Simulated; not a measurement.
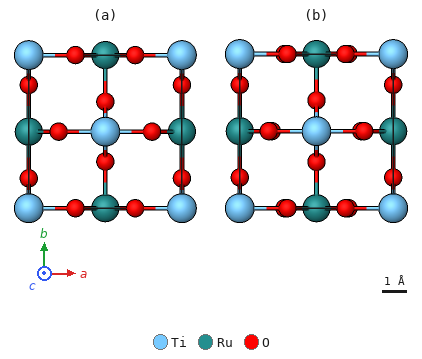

The structure of crystalline TiRu3O8 (a generated structure, set up in Cmmm) (coarse preliminary run) before (left) and after (right) a relaxation, at one scale.

Style: ball-and-stick. Shown: the conventional cell (2 times the calculation's cell), along the c axis. Lengths and directions refer to the drawn axes.

These are results of DFT PBE, scalar-relativistic, plane waves, PAW, not measurements. Set-up: plane-wave cutoff 420 eV; k-point mesh 4 × 4 × 4; occupations gaussian; smearing width 0.1 eV; collinear spin; cell and atoms relaxed; force threshold 0.04 eV/Å; at most 70 steps.

**Describe what moved and what it gained.**

The largest moves relative to the cell, 0.086 Å, are those of O atoms. Largest moves by element: O 0.086 Å, Ru 0.053 Å. Ti stays in place. Cell: a 6.531 → 6.544 Å (+0.2 %), b 6.531 → 6.575 Å (+0.7 %), c 5.949 → 5.975 Å (+0.4 %). Volume +1.3 %. Among the contacts that change: Ru–Ru 2.974 → 2.882 Å, O–Ru 1.992 → 1.910 Å, O–Ru 1.958 → 2.007 Å, O–Ti 1.992 → 2.037 Å. Bond angles that change, for instance: O–Ru–O 81.2° → 86.8°, Ru–O–Ru 98.8° → 93.2°, O–Ru–O 180.0° → 175.2°. The space group stays Cmmm (No. 65). After 7 accepted moves (8 points after the start) the energy has fallen by 19.9 meV per atom. Largest force component: 0.92 eV/Å at the start, 0.0047 eV/Å at the end. The pressure goes from 5.16 to 0.10 GPa. The SCF was repeated once at an unchanged geometry on a basis and grid sized afresh for the cell, which shifted the energy by 0.7 meV per atom at most. The program noted that the starting moments weren't kept. The run may lie on a higher electronic state than the lowest, so the end point isn't shown to be the ground-state structure. The run took 6.5 min on 4 threads of Arm Neoverse V1, on a shared host, peak memory 0.67 GiB.
